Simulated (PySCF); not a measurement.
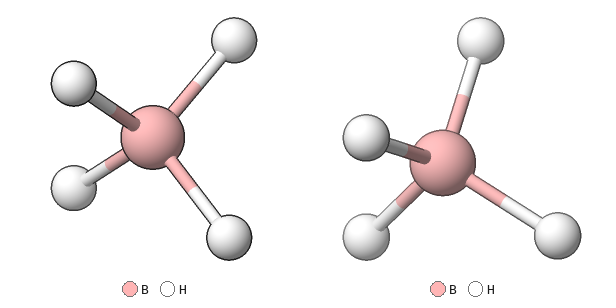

Two views of one molecule.

Charge −1, singlet. Computed geometry: PBE0/def2-TZVPD optimisation.

Question: Which formula does it have?

Answer: BH4(-), 5 atoms: 1 boron and 4 hydrogen.

Question: Name functional groups in it.

Answer: Among them: B–H bond.

Question: Count the bonded pairs by element.

Answer: 4 B–H.

Question: How many sets of symmetry-equivalent atoms are there?

Answer: 2: 1 B, 4 H.

More results for the same structure follow; atom numbers are the same in all pictures, views and colours differ.

### Shape

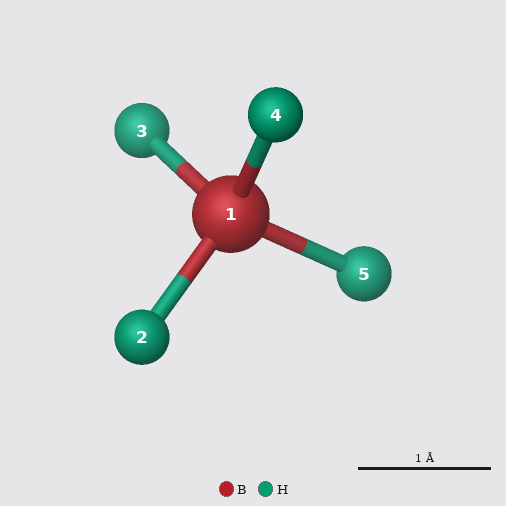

Atoms carry their numbers in the input.

Give the bond lengths.

```
 bond  length (Å)   order
B1–H2       1.239  single
B1–H3       1.239  single
B1–H4       1.239  single
B1–H5       1.239  single
```

### Charges

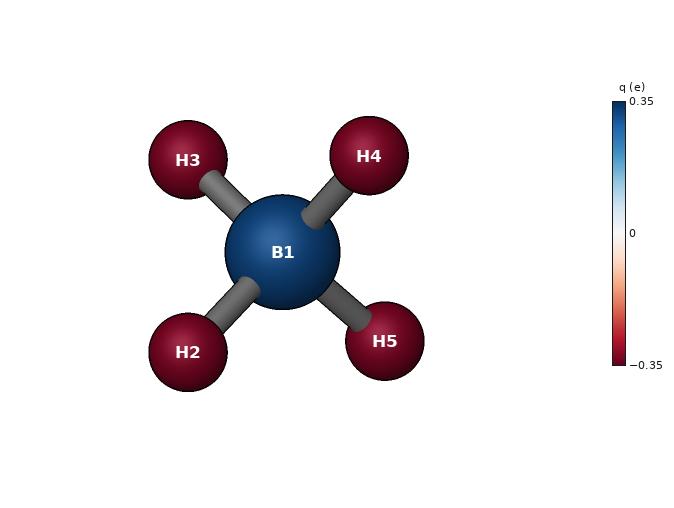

Atoms are coloured by their atomic polar tensor charges. Properties computed with RKS-based PBE0, B def2-TZVPD, H def2-TZVPD; non-relativistic; density fitting (PySCF 2.14.0).

Give the atomic polar tensor charges atom by atom.

```csv
atom,value (e)
B1,0.33
H2,−0.33
H3,−0.33
H4,−0.33
H5,−0.33
```

### Vibrations

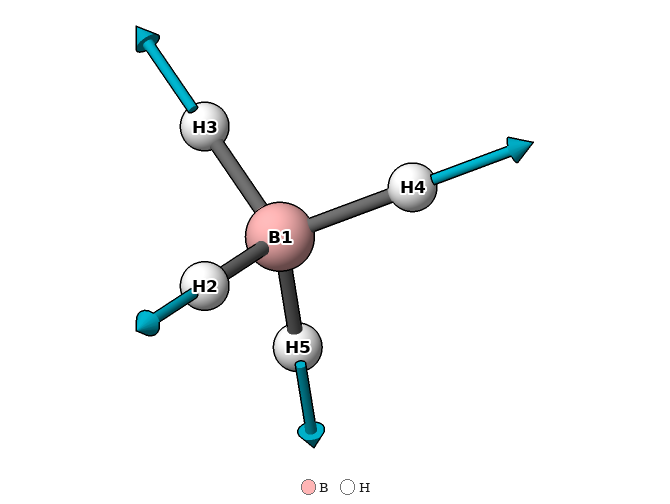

The arrows show one normal mode. Harmonic vibrations computed with RKS-based PBE0, B def2-TZVPD, H def2-TZVPD; non-relativistic; density fitting (PySCF 2.14.0) at a stationary point of the same level.

Question: What kind of motion is it?

Answer: Mostly in-phase stretching of 4 B–H bonds.

Question: At what wavenumber does it lie?

Answer: 2278 cm⁻¹, symmetry a1 in Td, infrared intensity 0.0 km/mol; it is mode 9 of 9 counted from the lowest.

### Thermal motion

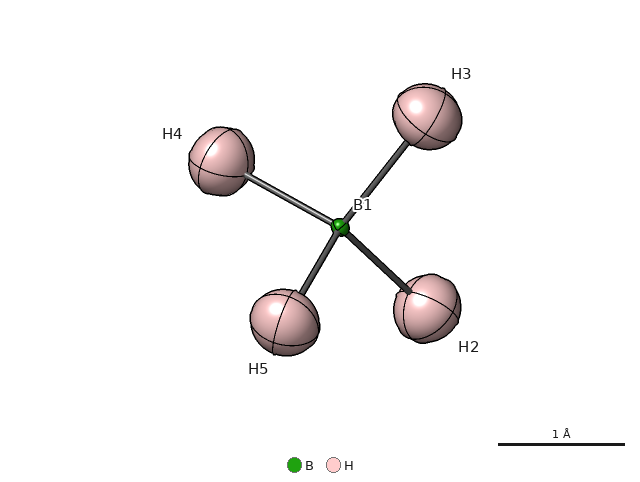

Displacement ellipsoids at the 50 % level, enlarged 2 times, from the internal vibrations of the free molecule (harmonic, no overall translation or rotation; no half-axis is drawn under 0.075 Å). Vibrations computed with RKS-based PBE0, B def2-TZVPD, H def2-TZVPD; non-relativistic; density fitting (PySCF 2.14.0). Temperature: 0 K (zero-point motion alone).

List U_eq and the three principal root-mean-square amplitudes for each kind of atom.

| atom | U_eq (Å²) | rms amplitudes (Å) |
| --- | --- | --- |
| B1 | 0.00031 | 0.018, 0.018, 0.018 |
| H2, H3, H4, H5 | 0.0079 | 0.083, 0.092, 0.092 |

Time and hardware: the PySCF run behind this (5 atoms in its input) took 7.3 s of wall time on 2 threads of Arm Neoverse V2. The host was shared with other jobs.
